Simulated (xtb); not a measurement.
## Run report: C$_{2}$H$_{4}$AlN, geometry relaxation (part 1 of 4)

- system: C$_{2}$H$_{4}$AlN, SMILES [AlH2][C]1=NC1
- method: GFN2-xTB (xtb 6.7.1)

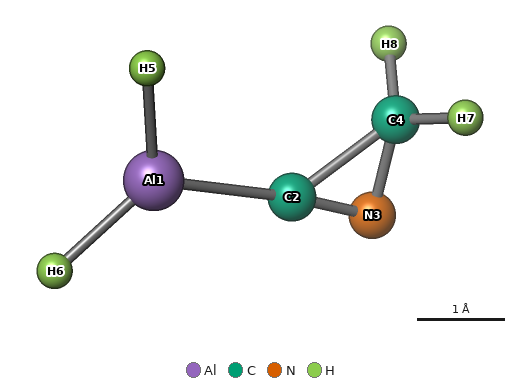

The structure as given in the input (ball-and-stick view, seen at a tilt; atoms are numbered from 1 in the order of the input). Sticks mark near contacts. Bond lengths as drawn: Al–C 1.96 Å, Al–H 1.54 to 1.55 Å, C–C 1.50 Å, C–H 1.08 Å and C–N 1.19 to 1.24 Å.

**Summary**

```csv
quantity,value
outcome,converged
electrons treated,20
total energy,−10.213509 hartree
dispersion energy,−0.003692 hartree
basis functions,26
HOMO,−10.76 eV
LUMO,−7.91 eV
zero-point energy,0.046882 hartree
dipole moment,2.01 D
"wavenumbers, lowest and highest",73 and 3049 cm⁻¹
hardware,"1 thread of Intel Xeon (Granite Rapids), 96 GiB of memory available, shared host"
peak memory,0.068 GiB
```

**The input (input.xyz)**
```
8

Al    -0.61111000     1.57466000    -0.06602000
C      0.30522000    -0.04843000     0.54844000
N      0.88236600    -0.98341000     1.01508400
C      0.49325000    -1.39716000    -0.09011000
H     -1.27155000     1.49464000    -1.46178000
H     -0.70157000     2.88080000     0.75223000
H      1.24364000    -1.53583000    -0.85788000
H     -0.31671000    -2.11547000    -0.09067000
```

**File .CHRG**
```
0
```

**File .UHF**
```
0
```

Run as:
```bash
xtb --ohess tight --parallel 1 -- input.xyz | tee xtb.out
```

**Log**
```
* xtb version 6.7.1
   ID    Z sym.   atoms
    1   13 Al     1
    2    6 C      2, 4
    3    7 N      3
    4    1 H      5-8

           -------------------------------------------------
          |                Calculation Setup                |
           -------------------------------------------------

          program call               : xtb --ohess tight --parallel 1 -- input.xyz
          coordinate file            : input.xyz
          omp threads                :                     1

           -------------------------------------------------
          |                 G F N 2 - x T B                 |
           -------------------------------------------------

      * Hamiltonian:
        H0-scaling (s, p, d)           1.850000    2.230000    2.230000
        zeta-weighting                 0.500000
      * Dispersion:
        s8                             2.700000
        a1                             0.520000
        a2                             5.000000
        s9                             5.000000
      * Repulsion:
        kExp                           1.500000    1.000000
        rExp                           1.000000
      * Coulomb:
        alpha                          2.000000
        third order                    shell-resolved
        anisotropic                    true
        a3                             3.000000
        a5                             4.000000
        cn-shift                       1.200000
        cn-exp                         4.000000
        max-rad                        5.000000

          ...................................................
          :                      SETUP                      :
          :.................................................:
          :  # basis functions                  26          :
          :  # atomic orbitals                  25          :
          :  # shells                           13          :
          :  # electrons                        20          :
          :  max. iterations                   250          :
          :  Hamiltonian                  GFN2-xTB          :
          :  restarted?                      false          :
          :  GBSA solvation                  false          :
          :  PC potential                    false          :
          :  electronic temp.          300.0000000     K    :
          :  accuracy                    1.0000000          :
          :  -> integral cutoff          0.2500000E+02      :
          :  -> integral neglect         0.1000000E-07      :
          :  -> SCF convergence          0.1000000E-05 Eh   :
          :  -> wf. convergence          0.1000000E-03 e    :
          :  Broyden damping             0.4000000          :
          :  net charge                          0          :
          :  unpaired electrons                  0          :
          ...................................................

 iter      E             dE          RMSdq      gap      omega  full diag
   1    -10.2816054 -0.102816E+02  0.218E+01    1.74       0.0  T
   2    -10.3403705 -0.587651E-01  0.126E+01    2.72       1.0  T
   3    -10.2832073  0.571633E-01  0.626E+00    1.97       1.0  T
   4    -10.3499932 -0.667860E-01  0.176E+00    2.70       1.0  T
   5    -10.3638261 -0.138328E-01  0.834E-01    2.49       1.0  T
   6    -10.3653369 -0.151085E-02  0.414E-01    2.49       1.0  T
   7    -10.3653895 -0.526008E-04  0.109E-01    2.47       1.0  T
   8    -10.3654084 -0.188754E-04  0.378E-02    2.48       1.0  T
   9    -10.3654089 -0.509433E-06  0.179E-02    2.48       2.0  T
  10    -10.3654097 -0.806343E-06  0.374E-03    2.48       9.4  T
  11    -10.3654097 -0.169338E-07  0.223E-03    2.48      15.8  T
  12    -10.3654097 -0.499490E-08  0.503E-04    2.48      70.3  T
  13    -10.3654097 -0.306498E-09  0.288E-04    2.48     122.7  T

   *** convergence criteria satisfied after 13 iterations ***

         #    Occupation            Energy/Eh            Energy/eV
      -------------------------------------------------------------
         1        2.0000           -0.7064246             -19.2228
       ...           ...                  ...                  ...
         4        2.0000           -0.5593909             -15.2218
         5        2.0000           -0.5155141             -14.0279
         6        2.0000           -0.5004374             -13.6176
         7        2.0000           -0.4376755             -11.9098
         8        2.0000           -0.4263350             -11.6012
         9        2.0000           -0.4226011             -11.4996
        10        2.0000           -0.3662421              -9.9660 (HOMO)
        11                         -0.2749834              -7.4827 (LUMO)
        12                         -0.2353757              -6.4049
        13                         -0.2113702              -5.7517
        14                         -0.2042185              -5.5571
        15                         -0.1771514              -4.8205
       ...                                ...                  ...
        25                          0.9786157              26.6295
      -------------------------------------------------------------
                  HL-Gap            0.0912587 Eh            2.4833 eV
             Fermi-level           -0.3206127 Eh           -8.7243 eV

 SCC (total)                   0 d,  0 h,  0 min,  0.003 sec
 SCC setup                      ...        0 min,  0.000 sec (  1.779%)
 Dispersion                     ...        0 min,  0.000 sec (  0.832%)
 classical contributions        ...        0 min,  0.000 sec (  0.333%)
 integral evaluation            ...        0 min,  0.000 sec ( 14.732%)
 iterations                     ...        0 min,  0.002 sec ( 54.880%)
 molecular gradient             ...        0 min,  0.001 sec ( 25.543%)
 printout                       ...        0 min,  0.000 sec (  1.717%)

         :::::::::::::::::::::::::::::::::::::::::::::::::::::
         ::                     SUMMARY                     ::
         :::::::::::::::::::::::::::::::::::::::::::::::::::::
         :: total energy             -10.165392682547 Eh    ::
         :: gradient norm              0.393423570569 Eh/a0 ::
         :: HOMO-LUMO gap              2.483276957581 eV    ::
         ::.................................................::
         :: SCC energy               -10.365408521668 Eh    ::
         :: -> isotropic ES            0.027410820940 Eh    ::
         :: -> anisotropic ES          0.006069149103 Eh    ::
         :: -> anisotropic XC          0.001055958630 Eh    ::
         :: -> dispersion             -0.003724769355 Eh    ::
         :: repulsion energy           0.200015839122 Eh    ::
         :: add. restraining           0.000000000000 Eh    ::
         :: total charge              -0.000000000000 e     ::
         :::::::::::::::::::::::::::::::::::::::::::::::::::::

      -----------------------------------------------------------
     |                   =====================                   |
     |                        A N C O P T                        |
     |                   =====================                   |
     |               Approximate Normal Coordinate               |
     |                Rational Function Optimizer                |
      -----------------------------------------------------------
      -----------------------------------------------------------
     |                   =====================                   |
     |                        A N C O P T                        |
     |                   =====================                   |
     |               Approximate Normal Coordinate               |
     |                Rational Function Optimizer                |
      -----------------------------------------------------------

          ...................................................
          :                      SETUP                      :
          :.................................................:
          :   optimization level             tight          :
          :   max. optcycles                   200          :
          :   ANC micro-cycles                  20          :
          :   degrees of freedom                18          :
          :.................................................:
          :   RF solver                   davidson          :
          :   write xtbopt.log                true          :
          :   linear?                        false          :
          :   energy convergence         0.1000000E-05 Eh   :
          :   grad. convergence          0.8000000E-03 Eh/α :
          :   maxmium RF displ.          1.0000000          :
          :   Hlow (freq-cutoff)         0.1000000E-01      :
          :   Hmax (freq-cutoff)         5.0000000          :
          :   S6 in model hess.         20.0000000          :
          ...................................................

generating ANC from exact Hessian ...
Using Lindh-Hessian (1995)
 Shifting diagonal of input Hessian by    9.6681236651611595E-003
 Lowest  eigenvalues of input Hessian
    0.000000    0.000000    0.000000    0.000000    0.000000    0.000000
    0.010000    0.010788    0.015088    0.020931    0.021427    0.041082
    0.141685    0.152175    0.193709    0.255756    0.287144    0.415744
 Highest eigenvalues
    0.456974    0.487072    1.350099    1.362079    2.013342    2.549973

........................................................................
.............................. CYCLE    1 ..............................
........................................................................

 iter      E             dE          RMSdq      gap      omega  full diag
   1    -10.3654097 -0.103654E+02  0.622E-05    2.48       0.0  T
   2    -10.3654097 -0.701128E-11  0.349E-05    2.48    1012.2  T
   3    -10.3654097  0.481393E-12  0.149E-05    2.48    2380.8  T
     SCC iter.                  ...        0 min,  0.001 sec
     gradient                   ...        0 min,  0.001 sec
 * total energy  :   -10.1653927 Eh     change       -0.2333085E-09 Eh
   gradient norm :     0.3934252 Eh/α   predicted     0.0000000E+00 (-100.00%)
   displ. norm   :     0.2336342 α      lambda       -0.7045227E-01
   maximum displ.:     0.1413279 α      in ANC's #18, #10, #6, ...

........................................................................
.............................. CYCLE    2 ..............................
........................................................................

 iter      E             dE          RMSdq      gap      omega  full diag
   1    -10.3439694 -0.103440E+02  0.106E+00    2.62       0.0  T
   2    -10.3442155 -0.246103E-03  0.768E-01    2.48       1.0  T
   3    -10.3452866 -0.107108E-02  0.448E-01    2.56       1.0  T
   4    -10.3453352 -0.485829E-04  0.259E-01    2.53       1.0  T
   5    -10.3455907 -0.255458E-03  0.766E-02    2.54       1.0  T
   6    -10.3455946 -0.394544E-05  0.217E-02    2.54       1.6  T
   7    -10.3455953 -0.733984E-06  0.523E-03    2.54       6.8  T
   8    -10.3455953 -0.929925E-08  0.110E-03    2.54      32.0  T
   9    -10.3455953 -0.101386E-08  0.470E-04    2.54      75.2  T
  10    -10.3455953 -0.183681E-09  0.656E-05    2.54     538.6  T
     SCC iter.                  ...        0 min,  0.001 sec
     gradient                   ...        0 min,  0.001 sec
 * total energy  :   -10.2064557 Eh     change       -0.4106298E-01 Eh
   gradient norm :     0.0972978 Eh/α   predicted    -0.3714895E-01 (  -9.53%)
   displ. norm   :     0.1166755 α      lambda       -0.6968151E-02
   maximum displ.:     0.0797877 α      in ANC's #6, #16, #10, ...

........................................................................
.............................. CYCLE    3 ..............................
........................................................................

 iter      E             dE          RMSdq      gap      omega  full diag
   1    -10.3417797 -0.103418E+02  0.427E-01    2.68       0.0  T
   2    -10.3418338 -0.541000E-04  0.328E-01    2.61       1.0  T
   3    -10.3420727 -0.238941E-03  0.187E-01    2.64       1.0  T
   4    -10.3420563  0.164167E-04  0.119E-01    2.63       1.0  T
   5    -10.3421053 -0.489308E-04  0.310E-02    2.64       1.1  T
   6    -10.3421059 -0.614124E-06  0.711E-03    2.64       5.0  T
   7    -10.3421059 -0.648107E-07  0.163E-03    2.64      21.6  T
   8    -10.3421059 -0.212931E-08  0.629E-04    2.64      56.2  T
   9    -10.3421059 -0.324905E-09  0.142E-04    2.64     248.7  T
     SCC iter.                  ...        0 min,  0.001 sec
     gradient                   ...        0 min,  0.001 sec
 * total energy  :   -10.2113485 Eh     change       -0.4892813E-02 Eh
   gradient norm :     0.0441317 Eh/α   predicted    -0.3531503E-02 ( -27.82%)
   displ. norm   :     0.1186491 α      lambda       -0.2824203E-02
   maximum displ.:     0.0743336 α      in ANC's #3, #6, #16, ...

........................................................................
.............................. CYCLE    4 ..............................
........................................................................

 iter      E             dE          RMSdq      gap      omega  full diag
   1    -10.3412654 -0.103413E+02  0.380E-01    2.79       0.0  T
   2    -10.3413057 -0.403519E-04  0.219E-01    2.73       1.0  T
   3    -10.3414203 -0.114518E-03  0.138E-01    2.77       1.0  T
   4    -10.3414975 -0.772663E-04  0.679E-02    2.76       1.0  T
   5    -10.3415025 -0.500913E-05  0.153E-02    2.76       2.3  T
   6    -10.3415026 -0.936271E-07  0.567E-03    2.76       6.2  T
   7    -10.3415026 -0.287069E-08  0.156E-03    2.76      22.7  T
   8    -10.3415026 -0.608237E-08  0.697E-04    2.76      50.7  T
   9    -10.3415026 -0.160247E-09  0.129E-04    2.76     273.6  T
     SCC iter.                  ...        0 min,  0.001 sec
     gradient                   ...        0 min,  0.001 sec
 * total energy  :   -10.2131020 Eh     change       -0.1753499E-02 Eh
   gradient norm :     0.0184244 Eh/α   predicted    -0.1431979E-02 ( -18.34%)
   displ. norm   :     0.1620015 α      lambda       -0.7845921E-03
   maximum displ.:     0.1170421 α      in ANC's #1, #3, #4, ...

........................................................................
.............................. CYCLE    5 ..............................
........................................................................

 iter      E             dE          RMSdq      gap      omega  full diag
   1    -10.3416024 -0.103416E+02  0.100E+00    2.85       0.0  T
   2    -10.3421040 -0.501644E-03  0.501E-01    2.82       1.0  T
   3    -10.3419996  0.104404E-03  0.289E-01    2.84       1.0  T
   4    -10.3419994  0.221892E-06  0.199E-01    2.81       1.0  T
   5    -10.3421656 -0.166217E-03  0.339E-02    2.82       1.0  T
   6    -10.3421667 -0.111367E-05  0.136E-02    2.82       2.6  T
   7    -10.3421667 -0.173302E-07  0.144E-03    2.82      24.5  T
   8    -10.3421667 -0.194068E-08  0.712E-04    2.82      49.7  T
   9    -10.3421667 -0.230846E-09  0.270E-04    2.82     130.9  T
     SCC iter.                  ...        0 min,  0.001 sec
     gradient                   ...        0 min,  0.001 sec
 * total energy  :   -10.2129873 Eh     change        0.1146874E-03 Eh
   gradient norm :     0.0121365 Eh/α   predicted    -0.4025925E-03 (-451.03%)
   displ. norm   :     0.1420863 α      lambda       -0.1084936E-02
   maximum displ.:     0.1102777 α      in ANC's #1, #4, #2, ...

........................................................................
.............................. CYCLE    6 ..............................
........................................................................
```

The xtb run behind this (8 atoms in its input) took 0.15 s on one thread of Intel Xeon 6975P-C (Granite Rapids). The machine was shared with other jobs.
